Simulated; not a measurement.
# SnI2 (model cell, started as fluorite): a soft mode frozen in

Which phase does SnI2 (model cell, started as fluorite) fall into along its unstable mode, and how much energy does it gain?

Method: DFT r2SCAN, scalar-relativistic, plane waves, PAW.

The structure was built from a prototype and need not be the compound's stable phase.

## (1) Set-up

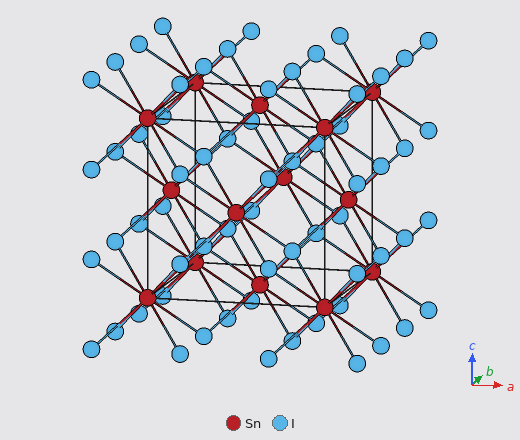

Start, viewed slightly off an axis; tin red, iodine blue. This picture shows the conventional cell, with its axes. Some periodic images of atoms are drawn too.

## (2) The dispersion

The cell comes from relaxations at this level that are not shown. Stability and thermal properties need the whole zone. Linear response on a 2×2×2 q mesh gives force constants as far as a supercell of that size would, and the tensors from the zone-centre run are typed in so that the long-range dipole term is interpolated apart.

The input, input.yaml:

```yaml
crystal:
  lattice:
    - [0.0, 3.9145805793, 3.9145805793]
    - [3.9145805793, 0.0, 3.9145805793]
    - [3.9145805793, 3.9145805793, 0.0]
  atoms:
    - { symbol: Sn, position: [0.0, 0.0, 0.0] }
    - { symbol: I, position: [0.25, 0.25, 0.25] }
    - { symbol: I, position: [0.75, 0.75, 0.75] }
kpoints:
  mp_grid: { grid: [8, 8, 8] }
hamiltonian:
  xc: r2scan
scf:
  occupations: { method: fixed }
output:
  eigenvalues: true
phonons:
  method: dfpt
  qmesh: [2, 2, 2]
  temperatures: { t_max: 1000, t_step: 50 }
  qpath:
    path:
      - [[0.0, 0.0, 0.0], [0.5, 0.0, 0.5], [0.625, 0.25, 0.625]]
      - [[0.375, 0.375, 0.75], [0.0, 0.0, 0.0], [0.5, 0.5, 0.5], [0.5, 0.25, 0.75], [0.5, 0.0, 0.5]]
    npoints: 10
  non_analytic_term:
    high_frequency_dielectric_tensor: [[7.5828, 0.0, 0.0], [0.0, 7.5828, 0.0], [0.0, 0.0, 7.5828]]
    born_effective_charges:
      - { species: Sn, tensor: [[4.5453, 0.0, 0.0], [0.0, 4.5453, 0.0], [0.0, 0.0, 4.5453]] }
      - { species: I, tensor: [[-2.2726, 0.0, 0.0], [0.0, -2.2726, 0.0], [0.0, 0.0, -2.2726]] }
      - { species: I, tensor: [[-2.2726, 0.0, 0.0], [0.0, -2.2726, 0.0], [0.0, 0.0, -2.2726]] }
    source: "zone-centre run at this cell"
```

Run with:

```console
dft run input.yaml --threads 4 --pin off --max-ram 7168MiB --backend cpu --events-out ev --progress --plain --runs-dir out
```

Numbers of over 12 decimals in the logs are rounded to 6 here.

What it wrote:

```text
Warning: phonons: the dynamical matrix that this run interpolates holds no multipole term above the dipole-dipole one, and a site of this crystal is no centre of inversion, so its interpolated transverse optical and acoustic branches and sound speeds can stay off near Gamma, and the density of states and the thermodynamics with them. What a run solves at a wave vector of phonons.qpoints, Gamma apart, where the deck admits one, is free of this, and under fd what a larger phonons.supercell samples
Engine: dft, aarch64-unknown-linux-gnu
Pseudopotentials: kind: paw
Pseudopotential: Sn, paw, valence charge 14, recommended cutoff 500 eV (meta_gga), Sn.paw
Pseudopotential: I, paw, valence charge 17, recommended cutoff 500 eV (meta_gga), I.paw
Functional definition: r2SCAN
  parameter k0 = 0.174
  parameter k1 = 0.065
  parameter a1 = 4.9479
  exchange = r2scan_x(k0 = k0, k1 = k1, a1 = a1)
  correlation = r2scan_c
Crystal: 3 atoms, lattice volume = 119.974 Å³
Basis set: ecut = 500 eV, 3071 PW (Γ), exchange–correlation on 225×225×225 points (125 copies of the dense FFT grid, shifted against one another)
Bands: 29, of which v1, the nominal top of the filled ones, is band 24 counted from 1 (23 counted from 0)
Symmetry: 48 space group operations
k-points: 95 of 512 (irreducible under 4 space group operations, time reversal used)
Non-local potential: Sn, projectors of the file, l = 0: 2, l = 1: 2, l = 2: 2, l = 3: 2
Non-local potential: I, projectors of the file, l = 0: 2, l = 1: 2, l = 2: 2, l = 3: 2
PAW form: soft (Blöchl's): semilocal exchange-correlation on the pseudo side does not see the compensation charge
PAW frozen core: Sn, regenerated for the run's functional (the file was generated under x = pbe(κ = 0.804, μ = 0.219515), c = pbe(β = 0.066725))
PAW frozen core: I, regenerated for the run's functional (the file was generated under x = pbe(κ = 0.804, μ = 0.219515), c = pbe(β = 0.066725))
PAW one-centre angular grid: Sn, 590 points (default); XC on 249 of its mesh's 2787 points in the sphere
PAW one-centre angular grid: I, 590 points (default); XC on 160 Gauss nodes
Initial density: superposition of atomic densities (neutral atoms: chi_scale 0, normalization atom), corrected by the library's trained network
Initial wavefunctions: pseudopotential atomic-orbital guess
Functional: x = r2scan, c = r2scan; τ floored in thin density (d = 2e-4 eV/Å³)
SCF iter   1: F=—  HF=-21095.790475 eV  |F-HF|=—  |Δ(HF+E_count)|=         —  Δρ=2.59e-3  dr2=8.80e-3  dr2_τ=1.65e-3  ethr=1.77e-3  ⟨swp⟩=5.1  Hψ=10225  notcnv=0  defer=236
preconditioner: auto → Resta (q_TF=auto, 2.342 Å⁻¹)  ε∞=3.4  [insulator: Δε(μ)=1.773 eV  Ē_g=9.259 eV  n_scr=26 (ndim 8)  ℏωp=14.4 eV  f_vac=0.129  ε∞_Penn≈3.4]
SCF iter   2: F=—  HF=-21095.797141 eV  |F-HF|=—  |Δ(HF+E_count)|=   6.67e-3  Δρ=1.38e-3  dr2=3.10e-3  dr2_τ=3.49e-5  ethr=1.83e-5  ⟨swp⟩=2.5  Hψ=5109  notcnv=0  defer=264
SCF iter   3: F=—  HF=-21095.797406 eV  |F-HF|=—  |Δ(HF+E_count)|=   2.65e-4  Δρ=4.38e-4  dr2=1.79e-4  dr2_τ=1.26e-5  ethr=6.46e-6  ⟨swp⟩=2.9  Hψ=5299  notcnv=0  defer=264
SCF iter   4: F=—  HF=-21095.797337 eV  |F-HF|=—  |Δ(HF+E_count)|=   6.89e-5  Δρ=1.83e-4  dr2=4.28e-5  dr2_τ=6.63e-7  ethr=3.73e-7  ⟨swp⟩=2.0  Hψ=4940  notcnv=0  defer=264
SCF iter   5: F=—  HF=-21095.797365 eV  |F-HF|=—  |Δ(HF+E_count)|=   2.79e-5  Δρ=4.55e-5  dr2=5.44e-6  dr2_τ=1.24e-7  ethr=8.92e-8  ⟨swp⟩=2.0  Hψ=4940  notcnv=0  defer=222
SCF iter   6: F=—  HF=-21095.797367 eV  |F-HF|=—  |Δ(HF+E_count)|=   1.83e-6  Δρ=1.77e-5  dr2=4.11e-7  dr2_τ=9.07e-9  ethr=1.13e-8  ⟨swp⟩=2.0  Hψ=3419  notcnv=0  defer=204
SCF iter   7: F=—  HF=-21095.797392 eV  |F-HF|=—  |Δ(HF+E_count)|=   2.50e-5  Δρ=6.39e-6  dr2=3.79e-8  dr2_τ=1.30e-9  ethr=8.55e-10  ⟨swp⟩=2.0  Hψ=4967  notcnv=0  defer=178
SCF iter   8: F=—  HF=-21095.797392 eV  |F-HF|=—  |Δ(HF+E_count)|=   8.57e-9  Δρ=9.45e-7  dr2=8.64e-10  dr2_τ=3.19e-11  ethr=7.90e-11  ⟨swp⟩=2.0  Hψ=4940  notcnv=0  defer=179
SCF iter   9: F=—  HF=-21095.797392 eV  |F-HF|=—  |Δ(HF+E_count)|=   1.70e-9  Δρ=3.91e-7  dr2=1.32e-10  dr2_τ=2.98e-12  ethr=1.80e-12  ⟨swp⟩=2.0  Hψ=3984  notcnv=0  defer=179
SCF iter  10: F=-21095.797392 eV  HF=-21095.797392 eV  |F-HF|=3.64e-12  |Δ(HF+E_count)|=  1.82e-11  Δρ=3.42e-8  dr2=1.52e-12  dr2_τ=1.62e-14  ethr=1.00e-12  ⟨swp⟩=13.8  Hψ=21017  notcnv=0
SCF 1 converged in 10 iterations: F = -21095.797392 eV  dr2 = 1.52e-12
  greatest PAW one-centre occupation: 0.999 electrons in one spin orbital (limit 2), on the I atom at site 2 (counted from 0), in its partial waves of l = 2
DFPT response loops at Γ: preconditioner auto → Resta (q_TF=auto, 2.342 Å⁻¹)  ε∞=5.8 (no band partly filled); β = 1.00, the filter's whole step (`scf.mixing.beta` (0.50) is not read by the response loops at its default; to damp them type it under 1.00, their step now; it binds the ground state too); Broyden in place of MSR1
NSCF: frozen V_eff on 29 k-points
NSCF: frozen V_eff on 300 k-points
DFPT response loops at q = (0, 0, -0.5) (fractional): mixed as the last ones told, above
NSCF: frozen V_eff on 190 k-points
DFPT response loops at q = (0, -0.5, -0.5) (fractional): mixed as the last ones told, above
SCF converged after 10 iterations
Free energy (F): -21095.797392 eV
Harris-Foulkes:  -21095.797392 eV  (|F-HF|=3.64e-12)
Internal energy: -21095.797392 eV  (E = F + TS)
E sigma→0 (E₀):  -21095.797392 eV
Fermi energy:    5.314861 eV
--- Per-component energies (eV) ---
  E_band       = -946.138602
  E_kinetic    = 560.010066
  E_local      = -5177.042949  (includes V_loc(G=0)·N_el)
  E_nonlocal   = -215.609226
  E_hartree    = 2727.675666
  E_xc         = -616.890847
  E_vxc        = -383.338453  (∫ρ·V_xc dr)
  E_paw        = -13830.086103  (= ΣΔE_a)
  E_vpaw       = -1208.211287  (= ΣTr[D̂ρ^β])
  E_aug_tail   = -0.000056  (compensation charges beyond the density's cutoff)
  E_vtau       = 22.701945  (kinetic-family band-sum trace: ∫τ·v_τ [+ j·A + Jᵃ·Aᵃ] dr)
  E_ewald      = -4544.735370
  E_core_change = 0.881426  (= ΣΔE_core)
  E_smearing   = -0.000000  (= −TS)
  E_closure    = -0.000000  (closes the sum)
  Σ components = -21095.797392   (vs F -21095.797392, Δ=0.00e0)
--- Band table (eV; the first three rows and the last of 95) ---
  k-point 0: bands = [... 20 lower, 2.9053, 3.9834, 3.9834, 3.9834, 7.3355, 7.3355, 7.3355, 11.5080, ... 1 higher]
  k-point 1: bands = [... 20 lower, 2.8858, 3.9244, 3.9244, 4.3767, 7.4195, 7.4674, 7.4674, 11.7608, ... 1 higher]
  k-point 2: bands = [... 20 lower, 2.8511, 3.7717, 3.7717, 4.8687, 7.8365, 7.8365, 7.9050, 12.3945, ... 1 higher]
  k-point 94: bands = [... 20 lower, 3.0162, 4.2197, 5.0943, 5.1618, 8.5562, 8.7356, 8.7356, 11.9649, ... 1 higher]
--- Phonons (Γ-DFPT): 2 representative perturbations + reference, on 95 of 512 k-points (Σ response iterations 16) ---
  k mesh reduced under 4 symmetry operations, with k and −k counted as one. Each operation leaves every solved perturbation unchanged. A smaller set is not considered because the functional reads the kinetic-energy density
  ASR residual: 2.103e-4 → 0.000e0 eV/Å²; symmetrization residual: 2.055e-4 eV/Å²
  ASR residual per site (eV/Å²): 2.10e-4 1.25e-4 1.25e-4
  Γ frequencies (cm⁻¹): -33.81 -33.81 -33.81 0.00 0.00 0.00 88.13 88.13 88.13
--- Phonons (arbitrary-q DFPT): 3 irreducible q on the 2×2×2 mesh ---
  q = [0.0000, 0.0000, 0.0000] (star 1, of the zone-centre solve; hermiticity 2.17e-4, symmetrization 1.32e-10): -33.81 -33.81 -33.81 -0.00 -0.00 0.00 88.13 88.13 88.13
  q = [0.0000, 0.0000, -0.5000] (star 4, 2 solved perturbations on 150 of 512 k-point pairs; hermiticity 5.51e-5, symmetrization 2.31e-11): -47.12 -47.12 43.38 53.37 53.37 73.09 73.09 79.34 81.15
  q = [0.0000, -0.5000, -0.5000] (star 3, 4 solved perturbations in 308 linear systems a pass and spin channel, the states on 95 of 512 k-point pairs; hermiticity 2.21e-5, symmetrization 4.78e-12): -52.31 -52.31 -37.66 11.23 11.23 78.31 78.31 100.15 102.20
  sum rule: each row above includes the acoustic sum rule's correction from the zone centre's row sums; it moved no ω² by more than (0.69 cm⁻¹)²
  mesh force constants: q→R imaginary residual 7.98e-17; ASR residual 2.103e-4 → 0.000e0 eV/Å²; symmetrization residual 1.776e-15 eV/Å²
  interpolated dispersion: 63 rows × 9 modes
  density of states and harmonic sums: on the 14×14×14 q-mesh, interpolated from the force constants of a 2×2×2 supercell (with the dipole–dipole term of supplied tensors)
  largest difference from the sums on the solved wave vectors: F 1.64e-1 eV, S 2.23e-4 and C_V 5.92e-5 eV/K
  zero-point energy: 0.026369 eV/cell   skipped modes (ω ≤ 0): 234, of them read as no rigid motion or as one in doubt: 231 (2.187e0 modes/cell left out, lowest -53.56 cm⁻¹)   left out of the sums: 2.43e-1 of the cell's modes: C_V's classical limit lies that fraction below 3 k_B per atom; for a crystal, a wire or a layer, F and S can be off by more, and a phonons.interpolated_qmesh denser along its periods is the remedy for the sampling
```

It took 10 min on 4 threads of Arm Neoverse V1, shared host; peak memory 4.6 GiB.

In the SCF lines HF is the Harris–Foulkes energy and dr2 the Hartree energy of the density residual, in eV; the loop may stop once dr2 is under the threshold and the program's other checks hold. Hψ counts applications of the Hamiltonian.

This step gave:

```
gap on the k-mesh                                       : 1.762 eV
volume per atom                                         : 39.99 Å³
sum-rule residual before enforcement                    : 2.10e-4 eV/Å²
lowest frequency on the path                            : -53.63 cm⁻¹
point group                                             : m-3m
highest frequency on the path or at a solved wavevector : 112.6 cm⁻¹
highest optical mode at the zone centre (no LO-TO term) : 88.13 cm⁻¹
lowest optical zone-centre mode                         : -33.81 cm⁻¹
lowest mode on the q mesh (acoustic modes at Γ apart)   : -52.31 cm⁻¹
```

Frequencies (cm⁻¹) solved at each irreducible wavevector; negative means imaginary. Frequencies by wavevector, by row:

```
q in reciprocal lattice units  star  mode 1  mode 2  mode 3  mode 4  mode 5  mode 6  mode 7  mode 8  mode 9
                        0 0 0     1   -33.8   -33.8   -33.8       0       0       0    88.1    88.1    88.1
                     0 0 -0.5     4   -47.1   -47.1    43.4    53.4    53.4    73.1    73.1    79.3    81.2
                  0 -0.5 -0.5     3   -52.3   -52.3   -37.7    11.2    11.2    78.3    78.3   100.2   102.2
```

Interpolated from a 2×2×2 q mesh, with the LO-TO term (at Γ the limit along the path; where Γ stands inside the path, tables give the limit on arrival). The phonon branches at the labelled points (cm⁻¹):

```
    point  branch 1  branch 2  branch 3  branch 4  branch 5  branch 6  branch 7  branch 8  branch 9
        Γ       -34       -34         0         0         0        88        88        88       113
        X       -52       -52       -38        11        11        78        78       100       102
        U       -48       -30       -28        30        31        76        79        80        97
jump to K       -48       -30       -28        30        31        76        79        80        97
        Γ       -34       -34         0         0         0        88        88        88       113
        L       -47       -47        43        53        53        73        73        79        81
        W       -54       -24       -19        42        42        68        68        90        93
        X       -52       -52       -38        11        11        78        78       100       102
```

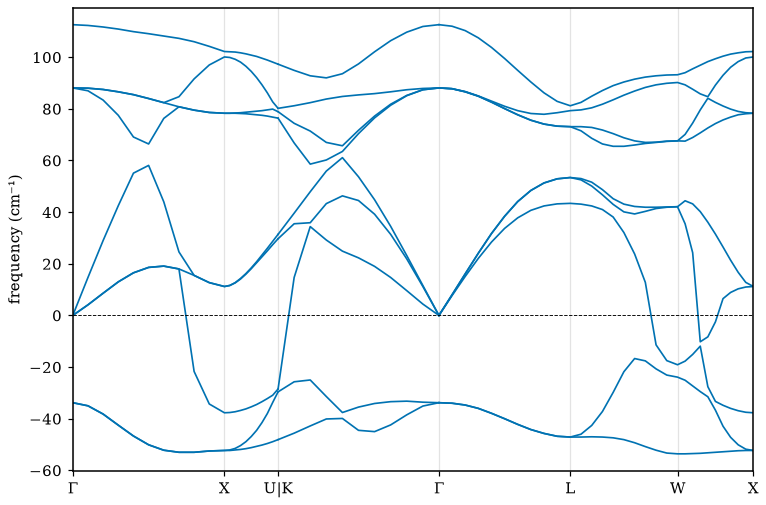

Phonon branches along the path.

Symmetry leaves 3 wavevectors to solve. The lowest mode among them, the acoustic zeros apart, lies at q = (0, -0.5, -0.5) and is imaginary, 52.3i cm⁻¹, so the energy falls along it.

## (3) The mode frozen in, largest atomic shift 0 Å

The mode followed lies at q = (0, -0.5, -0.5) with frequency 52.3i cm⁻¹ and is 2-fold degenerate, the softest among the wavevectors solved. At small amplitude the distorted cell has space group no. 63 by a symmetry search on the positions. The undistorted cell that holds it gives the zero of energy on the same k mesh.

System of this step: SnI2 (model cell, started as fluorite). The structure is cubic, space group Fm-3m (No. 225). Conventional cell: a = 7.829 Å, b = 7.829 Å, c = 7.829 Å, α = 90.00°, β = 90.00°, γ = 90.00°. Nearest to Sn lie 8 I at 3.39 Å. I has 4 Sn at 3.39 Å nearest. Farther neighbours and most contacts between anions are not listed.

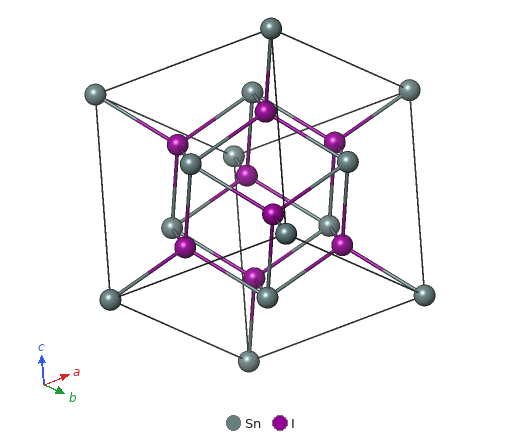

The cell of this step (tin teal, iodine purple). Some periodic images of atoms are drawn too.

The input, input.yaml:

```yaml
crystal:
  lattice:
    - [0.0, -3.9145805793, -3.9145805793]
    - [0.0, 3.9145805793, -3.9145805793]
    - [7.8291611585, 0.0, 0.0]
  atoms:
    - { symbol: Sn, position: [0.0, 0.0, 0.0] }
    - { symbol: Sn, position: [0.5, 0.5, 0.5] }
    - { symbol: I, position: [0.0, 0.5, 0.75] }
    - { symbol: I, position: [0.5, 0.0, 0.25] }
    - { symbol: I, position: [1.0, 0.5, 0.25] }
    - { symbol: I, position: [0.5, 0.0, 0.75] }
kpoints:
  mp_grid: { grid: [4, 4, 4] }
hamiltonian:
  xc: r2scan
scf:
  occupations: { method: gaussian, width: 0.02 }
output:
  forces: true
  stress: true
  eigenvalues: true
```

What it wrote:

```text
[...]
Crystal: 6 atoms, lattice volume = 239.947 Å³
Basis set: ecut = 500 eV, 6097 PW (Γ), exchange–correlation on 180×180×240 points (64 copies of the dense FFT grid, shifted against one another)
Bands: 58, of which v1, the nominal top of the filled ones, is band 48 counted from 1 (47 counted from 0)
Symmetry: 32 space group operations
[...]
k-points: 18 of 64
[...]
k-point 0: bands = [... 44 lower, 3.9840, 4.9573, 4.9573, 5.3160, 7.3356, 7.3356, 7.3356, 7.4349, ... 3 higher]
  k-point 1: bands = [... 44 lower, 4.1843, 4.8319, 4.8319, 4.8573, 7.1651, 7.2770, 7.6499, 7.6499, ... 3 higher]
  k-point 2: bands = [... 44 lower, 4.5307, 4.5307, 4.5307, 4.5307, 7.0762, 7.0762, 8.3915, 8.3915, ... 3 higher]
  k-point 17: bands = [... 44 lower, 5.0954, 5.0954, 5.1629, 5.1629, 8.5560, 8.5560, 8.7354, 8.7354, ... 3 higher]
[key lines of the parts left out:]
SCF converged after 7 iterations
Free energy (F): -42191.591315 eV
Fermi energy:    6.196001 eV
P = ⅓ Tr σ = 0.0045 GPa (0.045 kbar)
```

The job ended after 8.7 s (4 threads; peak memory 1.2 GiB; 34 s of CPU time).

Numbers from this step:

```yaml
pressure: 0.004549 GPa
gap_on_the_k_mesh: 1.760 eV
energy_from_the_undistorted_cell: 0 meV/atom
```

At this level the gap is 1.76 eV on the k-mesh of the self-consistent run, which can miss the band edges.

## (4) The mode frozen in, largest atomic shift 0.45 Å

The atoms are moved along the unstable eigenvector, the largest shift by 0.45 Å, with the cell fixed.

input.yaml, the sections that differ from step 3:

```yaml
crystal:
  lattice:
    - [0.0, -3.9145805793, -3.9145805793]
    - [0.0, 3.9145805793, -3.9145805793]
    - [7.8291611585, 0.0, 0.0]
  atoms:
    - { symbol: Sn, position: [0.057477422, 0.057477422, 0.0] }
    - { symbol: Sn, position: [0.442522578, 0.442522578, 0.5] }
    - { symbol: I, position: [0.0068901192, 0.4931098808, 0.75] }
    - { symbol: I, position: [0.4931098808, 0.0068901192, 0.25] }
    - { symbol: I, position: [1.0068901192, 0.4931098808, 0.25] }
    - { symbol: I, position: [0.4931098808, 0.0068901192, 0.75] }
# kpoints, hamiltonian, scf, output: as in step 3
```

What it wrote:

```text
[...]
Crystal: 6 atoms, lattice volume = 239.947 Å³
Basis set: ecut = 500 eV, 6097 PW (Γ), exchange–correlation on 180×180×240 points (64 copies of the dense FFT grid, shifted against one another)
Bands: 58, of which v1, the nominal top of the filled ones, is band 48 counted from 1 (47 counted from 0)
Symmetry: 8 space group operations
[...]
k-points: 21 of 64
[...]
k-point 0: bands = [... 44 lower, 4.3732, 4.8616, 4.9657, 5.1647, 7.1496, 7.5333, 7.7781, 7.9988, ... 3 higher]
  k-point 1: bands = [... 44 lower, 4.3971, 4.7066, 4.7417, 4.8118, 7.4674, 7.6117, 7.8267, 7.8991, ... 3 higher]
  k-point 2: bands = [... 44 lower, 4.4694, 4.4694, 4.5210, 4.5210, 7.5479, 7.5479, 8.2928, 8.2928, ... 3 higher]
  k-point 20: bands = [... 44 lower, 4.9514, 4.9514, 5.1043, 5.1043, 8.4132, 8.4132, 9.1702, 9.1702, ... 3 higher]
[key lines of the parts left out:]
SCF converged after 7 iterations
Free energy (F): -42191.715857 eV
Fermi energy:    6.212444 eV
P = ⅓ Tr σ = 1.4344 GPa (14.344 kbar)
```

It took 11 s on 4 threads; peak memory 1.3 GiB; 42 s of CPU time.

This step gave:

| Item | Value |
| --- | --- |
| pressure | 1.434 GPa |
| gap on the k-mesh | 1.711 eV |
| energy from the undistorted cell | -20.76 meV/atom |

The energy, extrapolated to zero smearing, is -20.76 meV/atom against the undistorted cell.

The run ends at a pressure of 1.43 GPa, with forces up to 0.14 eV/Å.

## (5) Energy along the mode, all amplitudes (two of the runs are shown above)

An imaginary frequency means negative curvature, so the energy should fall and then rise again as anharmonic terms take over.

This step gave:

```yaml
depth_at_the_lowest_point_sampled: 20.76 meV/atom
largest_atomic_shift_at_that_point: 0.45 Å
```

Table of energy from the parent by largest atomic shift:

```
largest atomic shift (Å)  energy from the parent (meV/atom)
                   0.000                                  0
                   0.040                              -0.33
                   0.080                              -1.30
                   0.140                              -3.85
                   0.220                              -8.73
                   0.320                              -15.5
                   0.450                              -20.8
                   0.600                              -12.7
```

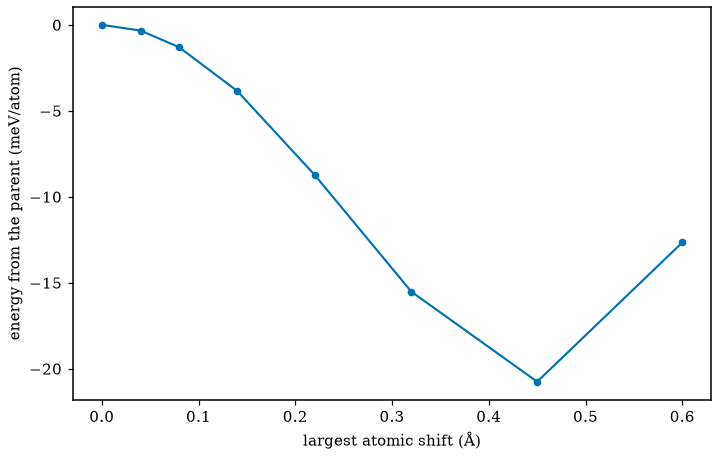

Energy from the parent, plotted against largest atomic shift.

Displacement at unit largest shift by atom:

```
atom  x (Å)  y (Å)  z (Å)  size
 Sn1   0.00   0.00  -1.00  1.00
 Sn2   0.00   0.00   1.00  1.00
  I3   0.00  -0.12   0.00  0.12
  I4   0.00   0.12   0.00  0.12
  I5   0.00  -0.12   0.00  0.12
  I6   0.00   0.12   0.00  0.12
```

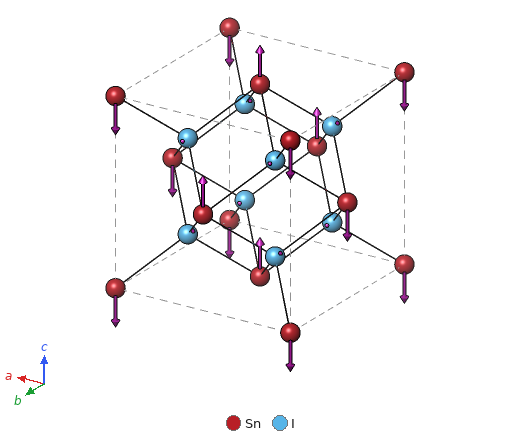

Displacement at unit largest shift as arrows, the longest 1 Å. Some periodic images of atoms are drawn too.

The lowest of the steps tried is at 0.45 Å, 20.8 meV/atom below the parent; the bottom of the well need not coincide with a step.

(Part 1 of 2 ends here.)

[Logs are printed without paths, hosts, clocks, repeated set-up lines and the standing remarks that a program may print on its own settings, such as how far it seeks lower states.]

[Hosts, paths, dates, database ids (printed as entryN), source tags and the programs' standing remarks are cut or masked in the printed files.]
